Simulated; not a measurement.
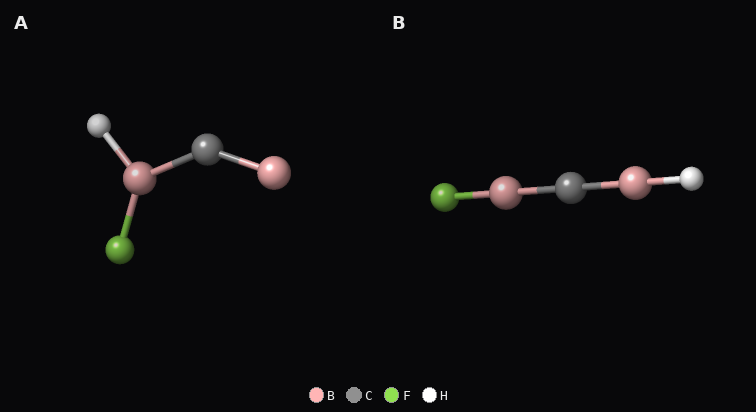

2 stationary structures of one formula. Geometries: PBE0-D4/def2-TZVP. Electronic energies: B3LYP-D4/def2-TZVPP, without zero-point energy. No frequency run is at hand to confirm each as a minimum.

> Which is lowest in energy, and by how much?

B is lowest (C∞v); A lies 398.7 kJ/mol above it (Cs).

Two timed runs behind this (B3LYP-D4/def2-TZVPP; inputs of 5 atoms) took 1.3 s of wall time each, on 2 threads of Arm Neoverse V1. The hosts were shared, so the times are rough. The program was a development build.
